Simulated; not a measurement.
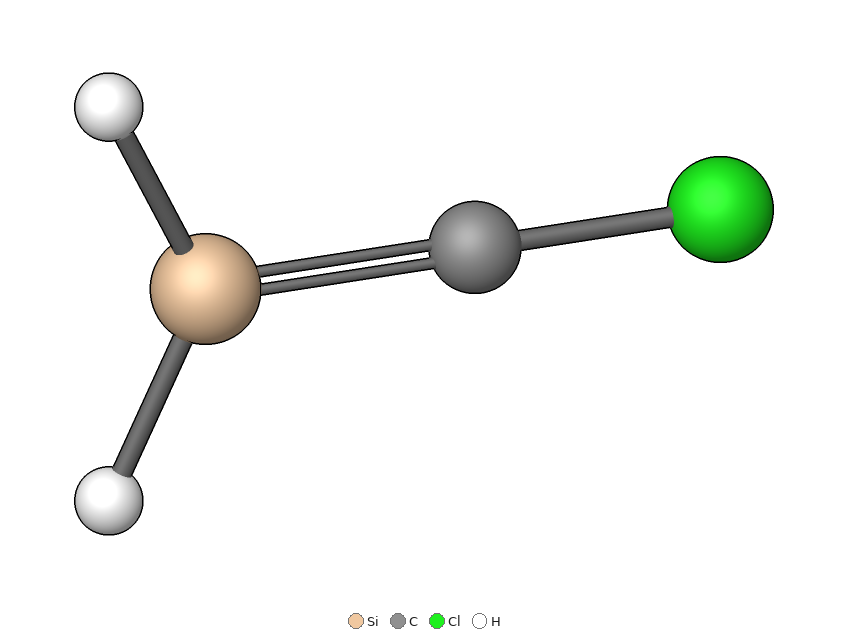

State: charge +1, singlet. The geometry was computed by an optimisation with PBE0-D4/def2-TZVP. No frequency run is at hand to confirm it as a minimum. Properties computed with RKS PBE0-D4/def2-TZVPP.

Computed properties:

The species is CH₂ClSi⁺ (`[SiH2]=[C+]Cl`).
- HOMO energy (Kohn–Sham orbital): −12.75 eV
- LUMO energy (Kohn–Sham orbital): −9.99 eV
- HOMO–LUMO gap: 2.75 eV

The PBE0-D4/def2-TZVPP run behind this (5 atoms in its input) took 1.7 s (wall time) on 2 threads of Arm Neoverse V1. The host was shared, so the time is rough. The program was a development build.
